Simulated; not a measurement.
**Single-point calculation of C₂H₆BClSi**

C₂H₆BClSi, multiplicity 3, SMILES BC1C[SiH]1Cl, computed with B3LYP/6-31G*, UKS.

The geometry is that of the parent species in another charge or spin state. The geometry comes from this level: PBE0-D4/def2-TZVP.

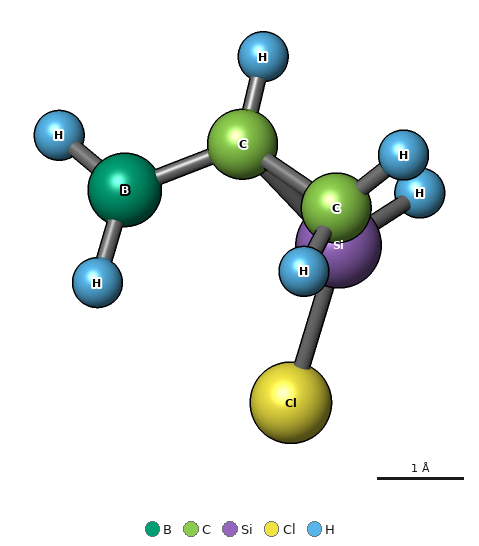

Fig. 1: The input geometry (ball-and-stick view, seen at a tilt).

### Input
```yaml
basis:
  gaussian: {orbitals: "6-31G*"}
crystal:
  periodic: [false, false, false]
  atoms:
    - {symbol: B, position_ang: [-0.792000, -0.327700, 1.372500]}
    - {symbol: C, position_ang: [0.067500, 0.583300, 0.545600]}
    - {symbol: C, position_ang: [1.304100, 0.127400, -0.269200]}
    - {symbol: Si, position_ang: [-0.232500, -0.011700, -1.227900]}
    - {symbol: Cl, position_ang: [-1.029200, -1.817900, -1.718800]}
    - {symbol: H, position_ang: [-0.565200, -1.504200, 1.422700]}
    - {symbol: H, position_ang: [-1.748600, 0.114500, 1.940200]}
    - {symbol: H, position_ang: [-0.089000, 1.660300, 0.590800]}
    - {symbol: H, position_ang: [1.762600, -0.791500, 0.084100]}
    - {symbol: H, position_ang: [2.024200, 0.901700, -0.511800]}
    - {symbol: H, position_ang: [-0.636500, 1.009000, -2.207600]}
magnetization: {spin_polarized: true, initial_magnetization: 2}
hamiltonian: {xc: {name: B3LYP}}
accuracy: high
output: {orbitals: {seedname: orbitals}}
```

Launched with:
```bash
dft run input.yaml --threads 1 --pin off --max-ram 2610MiB --events-out events.jsonl --progress --plain --runs-dir runs
```

### The program's output
```
Functional definition: B3LYP
  name "B3LYP"
  parameter a0 = 0.2
  parameter ax = 0.72
  parameter ac = 0.81
  exchange = (1 - a0 - ax)*slater_x + ax*b88_x + a0*exact_x
  correlation = (1 - ac)*vwn_rpa_c + ac*lyp_c
2212 factors; integrals over basis functions are off by at most 3.9e-9 eV
mean field evaluation 1: about -23234.6095 eV, gradient 3.7e1 eV
mean field evaluation 2: about -23202.9765 eV, gradient 7.5e1 eV
mean field evaluation 4: about -23242.6292 eV, gradient 1.2e1 eV
mean field evaluation 8: about -23243.6748 eV, gradient 9.8e-1 eV
mean field evaluation 16: about -23243.6877 eV, gradient 2.0e-2 eV
mean field evaluation 32: about -23243.6878 eV, gradient 3.3e-5 eV
mean field evaluation 64: about -23242.6321 eV, gradient 5.2e0 eV
mean field -23243.68782076 eV, -854.1897722756 hartree, gradient 8.2e-8 eV, S^2 2.004846; 7 other end points of the search recorded, 0 dependent functions left out
reference -23243.68786321 eV, -854.1897738355 hartree; 28, 26 occupied and 67, 69 virtual orbitals, 2212 factors
Total energy: -23243.68786321 eV, -854.1897738355 hartree
```

### Results in brief

- outcome: converged
- total energy: −854.189774 hartree
- basis functions: 95
- ⟨S²⟩: 2.005
- SCF solution under orbital rotations: stable
- HOMO (either spin): −2.36 eV
- LUMO (either spin): −5.57 eV
- hardware: 1 thread of Arm Neoverse V2, 24 GiB of memory available, shared host
- wall time: 37 s
- peak memory: 0.53 GiB
